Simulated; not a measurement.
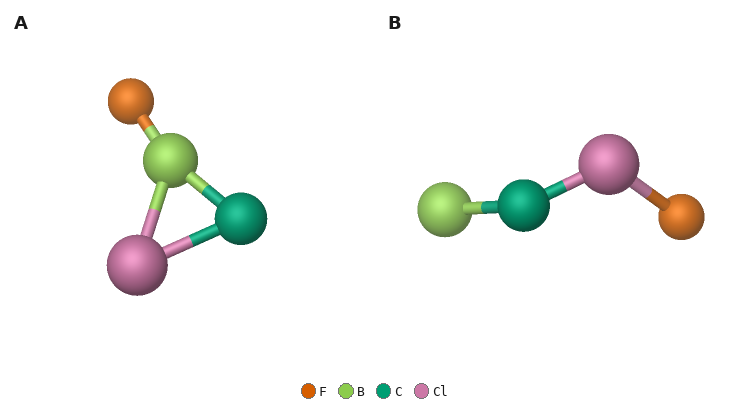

2 stationary structures of one formula. State: charge +1, singlet. Geometries: PBE0-D4/def2-TZVP. Electronic energies: PBE0-D4/def2-TZVPP, without zero-point energy. No frequency run is at hand to confirm each as a minimum.

### Which is lowest in energy, and by how much?

A is lowest (Cs); B lies 5.997 eV above it (C1).

Give E(B) − E(A) in eV at these levels too: PBE-D4/def2-TZVPP; ωB97M-V/def2-TZVPP; B3LYP-D4/def2-TZVPP; PBE0-D4/def2-TZVPP; PBE0-D4/def2-TZVP; r2SCAN-D4/def2-TZVPP; RHF-CCSD(T) (frozen core)/def2-TZVPP.

```tsv
level	E(B) − E(A) (eV)
PBE-D4/def2-TZVPP	+5.310
ωB97M-V/def2-TZVPP	+6.297
B3LYP-D4/def2-TZVPP	+5.865
PBE0-D4/def2-TZVPP	+5.997
PBE0-D4/def2-TZVP	+6.001
r2SCAN-D4/def2-TZVPP	+5.674
RHF-CCSD(T) (frozen core)/def2-TZVPP	+5.968
```

Timing: 14 timed runs behind this (inputs of 4 atoms) needed 0.55 to 11 s of wall time each (median 1.2 s), on 2 threads of AMD EPYC 9R45. The hosts were shared, so the times are rough. The program was a development build.
